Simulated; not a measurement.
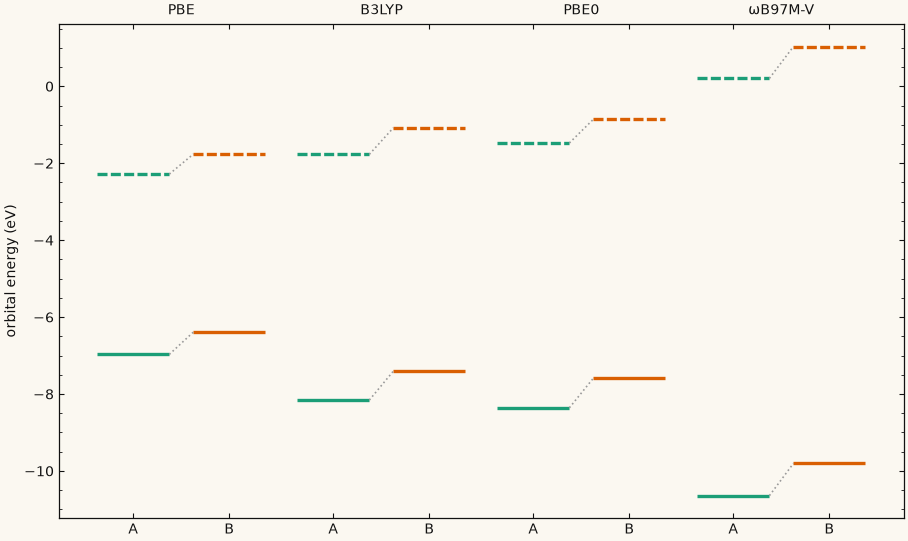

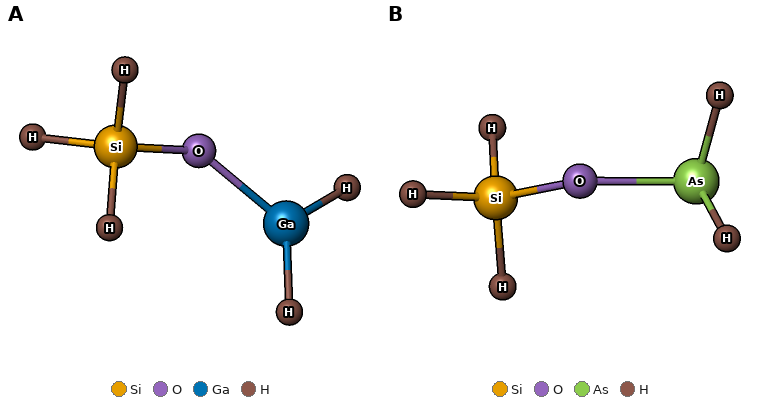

One change: A, GaSiH₅O (SMILES [SiH3][O][GaH2]), becomes B, SiAsH₅O (SMILES [SiH3]O[AsH2]). GaH₂ on O is replaced by AsH₂. HOMO (solid) and LUMO (dashed) computed in def2-TZVPP at PBE0-D4/def2-TZVP geometries, both minima by their frequencies, gas phase. Empty levels above zero depend strongly on the basis.

What does the change do to HOMO and LUMO?

PBE: the HOMO rises by 0.58 eV, the LUMO rises by 0.52 eV, and the separation goes from 4.69 to 4.63 eV. B3LYP: the HOMO rises by 0.75 eV, the LUMO rises by 0.69 eV, and the separation goes from 6.39 to 6.33 eV. PBE0: the HOMO rises by 0.77 eV, the LUMO rises by 0.62 eV, and the separation goes from 6.88 to 6.73 eV. ωB97M-V: the HOMO rises by 0.84 eV, the LUMO rises by 0.83 eV, and the separation goes from 10.85 to 10.84 eV.

Do the functionals agree on the effect?

They agree on the direction for both levels; the HOMO shift lies between 0.58 and 0.84 eV and the LUMO shift between 0.52 and 0.83 eV, while the separations themselves differ by up to 6.2 eV between functionals.
